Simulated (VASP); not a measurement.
# Which face does V expose?, part 4 of 6

Which face of V is cheapest, and which holds its electrons hardest?

VASP 6.6.1; PBEsol, no spin polarisation; plane waves and PAW (V).

So far. Step 4 (Relaxing the slab, 7 atoms, face V(110)): The run ended after 11 ionic steps, 0.081 eV below its first step, once the forces on the free atoms met EDIFFG = -0.03. Step 5 (Potential and states of the slab, 7 atoms, face V(110)): The vacuum level lies 4.86 eV above the Fermi level at the upper face; both faces agree, as the slab has next to no dipole.

### Step 6. Relaxing the slab, 9 atoms, face V(100)

System of this step: V(100). The cell holds 9 atoms: 9 V. Its edges and angles: a = 2.943 Å, b = 2.943 Å, c = 26.773 Å, α = 90.0°, β = 90.0°, γ = 90.0°. It derives from V. 9 layers of bcc V, cut at this functional's lattice. Vacuum lies along c.

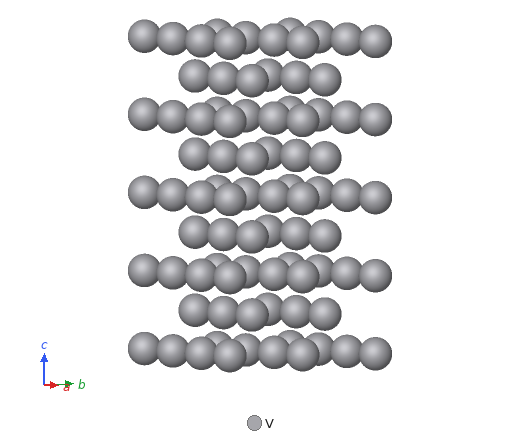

The cell of this step (vanadium grey). 3×2×1 cells are drawn. Some periodic images of atoms are drawn too.

Input file INCAR:

```
SYSTEM = V
PREC = Normal
ENCUT = 320
EDIFF = 1E-05
NELM = 120
ISMEAR = 1
SIGMA = 0.15
LREAL = .FALSE.
ALGO = Fast
GGA = PS
NBANDS = 31
LASPH = .TRUE.
LORBIT = 11
LWAVE = .FALSE.
LCHARG = .FALSE.
KPAR = 4
IBRION = 2
NSW = 40
ISIF = 2
EDIFFG = -0.03
POTIM = 0.4
MAXMIX = 40
```

Input file POSCAR:

```
V
1.0
    2.9431527152      0.0000000000      0.0000000000
    0.0000000000      2.9431527152      0.0000000000
    0.0000000000      0.0000000000     26.7726108608
V
9
Direct
    0.0000000000      0.0000000000      0.2801370400
    0.5000000000      0.5000000000      0.3351027800
    0.0000000000      0.0000000000      0.3900685200
    0.5000000000      0.5000000000      0.4450342600
    0.0000000000      0.0000000000      0.5000000000
    0.5000000000      0.5000000000      0.5549657400
    0.0000000000      0.0000000000      0.6099314800
    0.5000000000      0.5000000000      0.6648972200
    0.0000000000      0.0000000000      0.7198629600
```

Input file KPOINTS:

```
Automatic mesh
0
Gamma
10 10 1
0 0 0
```

Potentials, in the order of the species: V (PBE family, release 64).

Run with:

```console
mpirun -np 4 vasp_std
```

The program printed:

```text
[banner, memory and clock lines left out]
running    4 mpi-ranks, on    1 nodes
 distrk:  each k-point on    1 cores,    4 groups
 distr:  one band on    1 cores,    1 groups

 POSCAR found type information on POSCAR V
 POSCAR found :  1 types and       9 ions
 [... a notice as in an earlier step ...]

 LDA part: xc-table for (Slater+PW92), standard interpolation
 POSCAR, INCAR and KPOINTS ok, starting setup
 FFT: planning ... GRIDC
 FFT: planning ... GRID_SOFT
 FFT: planning ... GRID
 WAVECAR not read
 entering main loop
       N       E                     dE             d eps       ncg     rms          rms(c)
DAV:   1     0.284197427244E+03    0.28420E+03   -0.11411E+04  1302   0.979E+02
DAV:   2    -0.477219856840E+02   -0.33192E+03   -0.31652E+03  1302   0.291E+02
DAV:   3    -0.100051155387E+03   -0.52329E+02   -0.48829E+02  2097   0.135E+02
DAV:   4    -0.103602773860E+03   -0.35516E+01   -0.34539E+01  2012   0.526E+01
DAV:   5    -0.103743138443E+03   -0.14036E+00   -0.13926E+00  2156   0.797E+00    0.393E+01
RMM:   6    -0.114860840054E+03   -0.11118E+02   -0.12103E+02  2173   0.215E+02    0.537E+01
RMM:   7    -0.896308698926E+02    0.25230E+02   -0.10086E+02  1541   0.107E+02    0.193E+01
RMM:   8    -0.989034714038E+02   -0.92726E+01   -0.10970E+02  1506   0.108E+02    0.249E+01
RMM:   9    -0.814220267479E+02    0.17481E+02   -0.40770E+01  1445   0.555E+01    0.106E+01
RMM:  10    -0.835376437053E+02   -0.21156E+01   -0.34566E+01  1716   0.288E+01    0.969E+00
RMM:  11    -0.830938584949E+02    0.44379E+00   -0.13722E+01  1650   0.182E+01    0.737E+00
RMM:  12    -0.831270845808E+02   -0.33226E-01   -0.45031E+00  1645   0.122E+01    0.573E+00
RMM:  13    -0.865150231386E+02   -0.33879E+01   -0.19609E+01  1809   0.213E+01    0.131E+01
RMM:  14    -0.862724476459E+02    0.24258E+00   -0.52218E+00  1840   0.702E+00    0.149E+01
RMM:  15    -0.866840133545E+02   -0.41157E+00   -0.27066E+00  1980   0.307E+00    0.169E+01
RMM:  16    -0.840636236597E+02    0.26204E+01   -0.20406E+00  1696   0.776E+00    0.116E+01
RMM:  17    -0.832935204380E+02    0.77010E+00   -0.80547E+00  2005   0.108E+01    0.245E+00
RMM:  18    -0.833806236335E+02   -0.87103E-01   -0.72196E-01  1759   0.334E+00    0.250E+00
RMM:  19    -0.833685294960E+02    0.12094E-01   -0.23130E-01  1749   0.194E+00    0.231E+00
RMM:  20    -0.833355382032E+02    0.32991E-01   -0.88917E-02  1499   0.154E+00    0.144E+00
RMM:  21    -0.833458314269E+02   -0.10293E-01   -0.97775E-02  1791   0.793E-01    0.128E+00
RMM:  22    -0.833632902928E+02   -0.17459E-01   -0.45560E-02  1627   0.707E-01    0.151E+00
RMM:  23    -0.833874325110E+02   -0.24142E-01   -0.32255E-02  1759   0.796E-01    0.200E+00
RMM:  24    -0.833895795836E+02   -0.21471E-02   -0.72795E-03  1780   0.309E-01    0.207E+00
RMM:  25    -0.833751620202E+02    0.14418E-01   -0.21375E-03  1457   0.333E-01    0.182E+00
RMM:  26    -0.833646463431E+02    0.10516E-01   -0.94031E-03  1753   0.520E-01    0.151E+00
RMM:  27    -0.833618569143E+02    0.27894E-02   -0.16905E-03  1780   0.173E-01    0.141E+00
RMM:  28    -0.833493669813E+02    0.12490E-01   -0.11083E-02  2027   0.506E-01    0.910E-01
RMM:  29    -0.833478899753E+02    0.14770E-02   -0.11778E-03  1702   0.204E-01    0.819E-01
RMM:  30    -0.833451378972E+02    0.27521E-02   -0.29526E-03  1861   0.257E-01    0.613E-01
RMM:  31    -0.833428944460E+02    0.22435E-02   -0.24890E-03  1854   0.217E-01    0.396E-01
RMM:  32    -0.833421801792E+02    0.71427E-03   -0.65157E-04  1726   0.118E-01    0.296E-01
RMM:  33    -0.833416508697E+02    0.52931E-03   -0.89485E-04  1807   0.123E-01    0.181E-01
RMM:  34    -0.833414626136E+02    0.18826E-03   -0.30673E-04  1642   0.769E-02    0.115E-01
RMM:  35    -0.833413965524E+02    0.66061E-04   -0.16421E-04  1492   0.538E-02    0.736E-02
RMM:  36    -0.833413743521E+02    0.22200E-04   -0.76037E-05  1288   0.450E-02    0.460E-02
RMM:  37    -0.833413678914E+02    0.64607E-05   -0.37810E-05  1089   0.315E-02
   1 F= -.83341368E+02 E0= -.83341955E+02  d E =-.833414E+02
 curvature:   0.00 expect dE= 0.000E+00 dE for cont linesearch  0.000E+00
 trial: gam= 0.00000 g(F)=  0.171E+00 g(S)=  0.000E+00 ort = 0.000E+00 (trialstep = 0.100E+01)
 search vector abs. value=  0.171E+00
 bond charge predicted
       N       E                     dE             d eps       ncg     rms          rms(c)
DAV:   1    -0.835227125843E+02   -0.18134E+00   -0.79397E+00  1526   0.129E+01    0.171E+00
RMM:   2    -0.838326535089E+02   -0.30994E+00   -0.44829E-01  1431   0.568E+00    0.535E+00
RMM:   3    -0.836328755077E+02    0.19978E+00   -0.15646E-01  1537   0.263E+00    0.292E+00
RMM:   4    -0.838060789000E+02   -0.17320E+00   -0.39864E-01  1493   0.430E+00    0.561E+00
RMM:   5    -0.835231215292E+02    0.28296E+00   -0.10859E-01  1411   0.296E+00    0.215E+00
RMM:   6    -0.834899324768E+02    0.33189E-01   -0.16953E-01  1775   0.148E+00    0.827E-01
RMM:   7    -0.834884360388E+02    0.14964E-02   -0.29221E-02  1803   0.628E-01    0.548E-01
RMM:   8    -0.834878461707E+02    0.58987E-03   -0.33861E-02  1731   0.816E-01    0.564E-01
RMM:   9    -0.834847256974E+02    0.31205E-02   -0.24392E-03  1435   0.372E-01    0.311E-01
RMM:  10    -0.834836195213E+02    0.11062E-02   -0.28676E-03  1724   0.235E-01    0.213E-01
RMM:  11    -0.834835370407E+02    0.82481E-04   -0.40891E-04  1609   0.105E-01    0.186E-01
RMM:  12    -0.834832019828E+02    0.33506E-03   -0.35174E-04  1467   0.121E-01    0.136E-01
RMM:  13    -0.834829221028E+02    0.27988E-03   -0.10108E-03  1723   0.163E-01    0.644E-02
RMM:  14    -0.834830073325E+02   -0.85230E-04   -0.37122E-04  1631   0.871E-02    0.879E-02
RMM:  15    -0.834830013478E+02    0.59848E-05   -0.17538E-04  1490   0.908E-02    0.359E-02
RMM:  16    -0.834830362597E+02   -0.34912E-04   -0.14217E-04  1421   0.577E-02    0.101E-02
RMM:  17    -0.834830797114E+02   -0.43452E-04   -0.36889E-05   998   0.310E-02    0.142E-02
RMM:  18    -0.834831001489E+02   -0.20438E-04   -0.12809E-05   798   0.311E-02    0.105E-02
RMM:  19    -0.834831110462E+02   -0.10897E-04   -0.73745E-06   792   0.191E-02    0.506E-03
RMM:  20    -0.834831135237E+02   -0.24776E-05   -0.41124E-06   787   0.202E-02
   2 F= -.83483114E+02 E0= -.83483469E+02  d E =-.141746E+00
[... from here on, the cycles between the ionic steps are left out ...]
   3 F= -.83565509E+02 E0= -.83564110E+02  d E =-.224142E+00
   4 F= -.83566323E+02 E0= -.83564802E+02  d E =-.224955E+00
   5 F= -.83577936E+02 E0= -.83576652E+02  d E =-.116131E-01
   6 F= -.83581851E+02 E0= -.83580837E+02  d E =-.155284E-01
   7 F= -.83582981E+02 E0= -.83581942E+02  d E =-.112993E-02
   8 F= -.83584405E+02 E0= -.83583386E+02  d E =-.255343E-02
   9 F= -.83585078E+02 E0= -.83584046E+02  d E =-.672869E-03
  10 F= -.83586649E+02 E0= -.83585545E+02  d E =-.224416E-02
  11 F= -.83587760E+02 E0= -.83586533E+02  d E =-.335558E-02
  12 F= -.83587754E+02 E0= -.83586529E+02  d E =-.334895E-02
  13 F= -.83587755E+02 E0= -.83586525E+02  d E =-.335012E-02
  14 F= -.83587757E+02 E0= -.83586531E+02  d E =-.335179E-02
 curvature:  -1.26 expect dE=-0.438E-03 dE for cont linesearch -0.140E-06
 trial: gam= 0.10799 g(F)=  0.348E-03 g(S)=  0.000E+00 ort = 0.207E-04 (trialstep = 0.143E+01)
 search vector abs. value=  0.397E-03
 bond charge predicted
       N       E                     dE             d eps       ncg     rms          rms(c)
DAV:   1    -0.835882820011E+02   -0.51713E-03   -0.38937E-02  1316   0.877E-01    0.999E-02
RMM:   2    -0.835880876969E+02    0.19430E-03   -0.87124E-04  1322   0.324E-01    0.366E-02
RMM:   3    -0.835881286378E+02   -0.40941E-04   -0.39484E-04  1627   0.112E-01    0.245E-02
RMM:   4    -0.835881251710E+02    0.34668E-05   -0.86260E-05  1289   0.606E-02
  15 F= -.83588125E+02 E0= -.83586905E+02  d E =-.368494E-03
 trial-energy change:   -0.000368  1 .order   -0.000343   -0.000501   -0.000185
 step:   2.2691(harm=  2.2691)  dis= 0.00490  next Energy=   -83.588154 (dE=-0.397E-03)
 reached required accuracy - stopping structural energy minimisation
```

Wall time 3.7 min (4 MPI ranks of AMD EPYC 7R43, shared host); peak memory 0.64 GiB; 15 min of CPU time.

Parts of OUTCAR (step 6):

```text
   k-points           NKPTS =     21   k-points in BZ     NKDIM =     21   number of bands    NBANDS=     31

   ENCUT  =  320.0 eV  23.52 Ry    4.85 a.u.   4.29  4.29 39.05*2*pi/ulx,y,z

   NELECT =      45.0000    total number of electrons

 E-fermi :   1.4641

 k-point     1 :       0.0000    0.0000    0.0000
  band No.  band energies     occupation
    ...
     10      -1.1697      2.00000
     11      -1.0656      2.00000
     12      -1.0469      2.00000
     13      -0.2823      2.00000
     14       0.6802      2.00000
     15       1.5112      0.49682
     16       1.5152      0.45885
     17       1.6976     -0.05013
     18       1.7221     -0.03536
     19       1.7401     -0.02586
    ...

  Total       -1.8212012     -1.8212012     -0.1572739      0.0000000      0.0000000      0.0000000
  in kB      -12.5820730    -12.5820730     -1.0865533      0.0000000      0.0000000      0.0000000
  external PRESSURE =      -8.7502331 kB  Pullay stress =       0.0000000 kB

 POSITION                                       TOTAL-FORCE (eV/Angst)
 -----------------------------------------------------------------------------------
      0.00000      0.00000      7.66711         0.000000      0.000000      0.016324
      1.47158      1.47158      8.94603        -0.000000      0.000000      0.000322
      2.94315      0.00000     10.41855         0.000000      0.000000     -0.017289
      1.47158      1.47158     11.93297        -0.000000      0.000000     -0.010415
      0.00000      2.94315     13.38631         0.000000      0.000000      0.000000
      1.47158      1.47158     14.83964         0.000000     -0.000000      0.010415
      0.00000      0.00000     16.35406        -0.000000      0.000000      0.017289
      1.47158      1.47158     17.82658         0.000000      0.000000     -0.000322
      2.94315      0.00000     19.10550         0.000000      0.000000     -0.016324
 -----------------------------------------------------------------------------------
    total drift:                                0.000000      0.000000     -0.000000

  FREE ENERGIE OF THE ION-ELECTRON SYSTEM (eV)
  ---------------------------------------------------
  free  energy   TOTEN  =       -83.5881251710 eV

  energy  without entropy=      -83.5844653965  energy(sigma->0) =      -83.58690525

[... 1 part as in an earlier step ...]

[... 15 further parts left out ...]
```

CONTCAR:

```
V
   1.00000000000000
     2.9431527152000001    0.0000000000000000    0.0000000000000000
     0.0000000000000000    2.9431527152000001    0.0000000000000000
     0.0000000000000000    0.0000000000000000   26.7726108608000004
  V
     9
Direct
     0.0000000000000000    0.0000000000000000    0.2863787560482666
     0.5000000000000000    0.5000000000000000    0.3341486505406354
     1.0000000000000000    0.0000000000000000    0.3891495472226830
     0.5000000000000000    0.5000000000000000    0.4457156712469642
     0.0000000000000000    1.0000000000000000    0.5000000000000000
     0.5000000000000000    0.5000000000000000    0.5542843287530358
     0.0000000000000000    0.0000000000000000    0.6108504527773171
     0.5000000000000000    0.5000000000000000    0.6658513494593647
     1.0000000000000000    0.0000000000000000    0.7136212439517334
```

The run keeps the 16 symmetry operations of its start, so it cannot find a distortion of lower symmetry.

Step by step:

```
step  energy less that of the first step (eV)  largest force (eV/Å)
   1                                   0.0000                1.1202
   2                                  -0.1417                0.7870
   3                                  -0.2241                0.2252
   4                                  -0.2250                0.2477
   5                                  -0.2366                0.1499
   6                                  -0.2405                0.0739
   7                                  -0.2416                0.0505
   8                                  -0.2430                0.1055
   9                                  -0.2437                0.0953
  10                                  -0.2453                0.0745
  11                                  -0.2464                0.0545
  12                                  -0.2464                0.0471
  13                                  -0.2464                0.0529
  14                                  -0.2464                0.0478
  15                                  -0.2468                0.0173
```

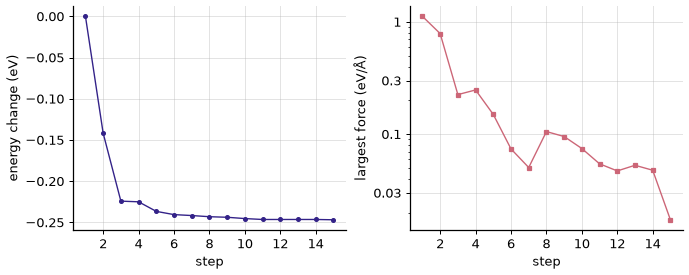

Energy and largest force along the relaxation.

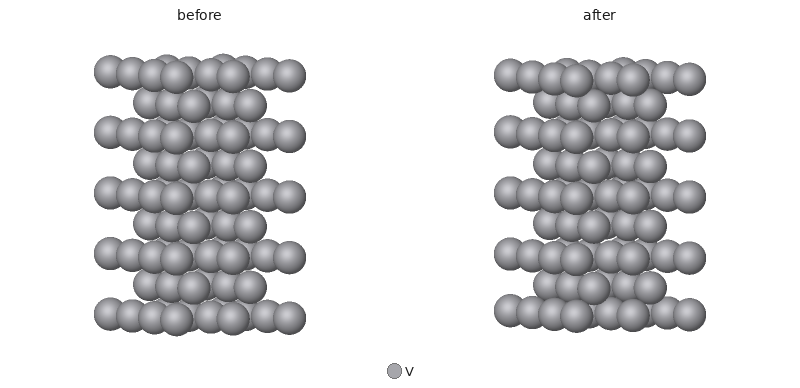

The structure before and after the relaxation, drawn at the same scale.

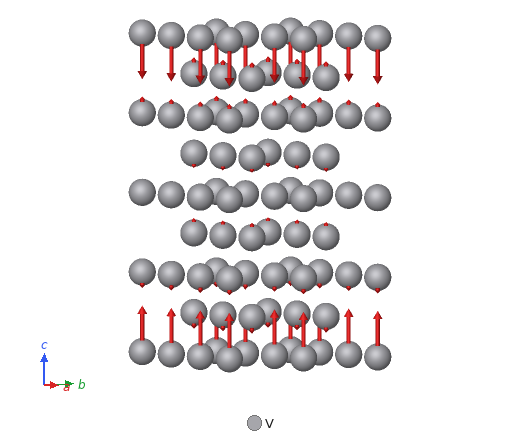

Displacements in the relaxation, exaggerated; the longest in the cell stands for 0.17 Å. 3×2×1 cells are drawn. Some periodic images of atoms are drawn too.

The atoms that moved most (Å):

| atom | dx | dy | dz | length |
| --- | --- | --- | --- | --- |
| V1 | 0.000 | 0.000 | 0.167 | 0.167 |
| V9 | 0.000 | 0.000 | -0.167 | 0.167 |
| V8 | 0.000 | 0.000 | 0.026 | 0.026 |
| V2 | 0.000 | 0.000 | -0.026 | 0.026 |
| V7 | 0.000 | 0.000 | 0.025 | 0.025 |
| V3 | 0.000 | 0.000 | -0.025 | 0.025 |
| V6 | 0.000 | 0.000 | -0.018 | 0.018 |
| V4 | 0.000 | 0.000 | 0.018 | 0.018 |

Final coordinates:

```cif
data_structure
_symmetry_space_group_name_H-M 'P 1'
_symmetry_Int_Tables_number 1
_cell_length_a 2.9432
_cell_length_b 2.9432
_cell_length_c 26.7726
_cell_angle_alpha 90.000
_cell_angle_beta 90.000
_cell_angle_gamma 90.000
_cell_volume 231.91
loop_
_atom_site_label
_atom_site_type_symbol
_atom_site_fract_x
_atom_site_fract_y
_atom_site_fract_z
_atom_site_occupancy
V1 V 0.00000 0.00000 0.28638 1
V2 V 0.50000 0.50000 0.33415 1
V3 V 0.00000 0.00000 0.38915 1
V4 V 0.50000 0.50000 0.44572 1
V5 V 0.00000 0.00000 0.50000 1
V6 V 0.50000 0.50000 0.55428 1
V7 V 0.00000 0.00000 0.61085 1
V8 V 0.50000 0.50000 0.66585 1
V9 V 0.00000 0.00000 0.71362 1
```

This step gave:

* electronic cycles: 132
* electrons: 45
* free energy (TOTEN): -83.5881 eV
* energy at zero smearing: -83.5869 eV
* Fermi energy: 1.464 eV

The run ended after 15 ionic steps, 0.247 eV below its first step, once the forces on the free atoms met EDIFFG = -0.03.

(Continued in part 5 of 6.)

[Lines on the potential files, build, host, timing and source positions are cut from VASP's logs without a mark.]

[Logs are printed without paths, hosts, clocks, repeated set-up lines and the standing remarks that a program may print on its own settings, such as how far it seeks lower states.]

[Hosts, paths, dates, database ids (printed as entryN), source tags and the programs' standing remarks are cut or masked in the printed files.]

[Runs that stopped without an error message from VASP are left out.]

[In band tables of VASP the shares of atoms and orbitals are scaled to a sum of 1 inside the atoms' spheres.]
